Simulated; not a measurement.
# Layer-resolved density of states of honeycomb BAs under 2H-MoTe₂

The density of states of honeycomb BAs under 2H-MoTe₂, projected onto the atoms of each layer (PBE-D3(BJ), 18 × 18 k-points in the plane). Symbols along the top name the layers, the dashed line is the valence edge. The brightest or darkest 1 % of values share one colour.

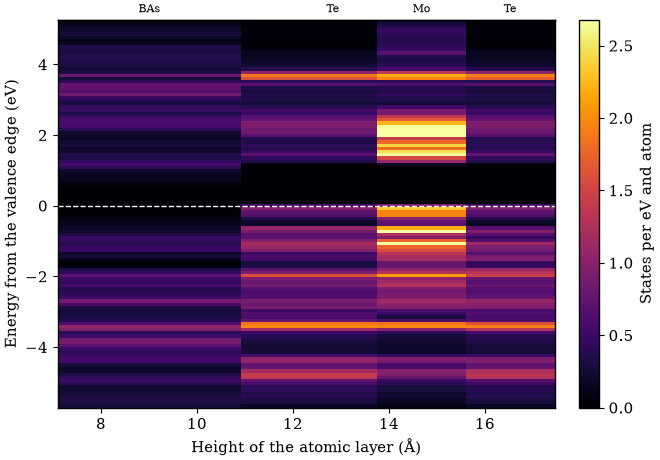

On this mesh of k-points the gap is 0.44 eV, and no layer has states in it. In the top 1 eV of the valence band the Mo layer at 14.7 Å has the most states per atom (1.57 per eV), in the lowest 1 eV of the conduction band the Mo layer at 14.7 Å (0.26). Spin–orbit coupling is left out. Both sheets share one cell in the plane, so at least one of them is strained.

Values given without a source come from calculations.

Measured cost: 61 s on 2 threads of Arm Neoverse N1, shared host (SCF, bands and DOS, PBE-D3(BJ), BTe2MoAs, 5 atoms, k-mesh 18×18×1, cutoff 420 eV).
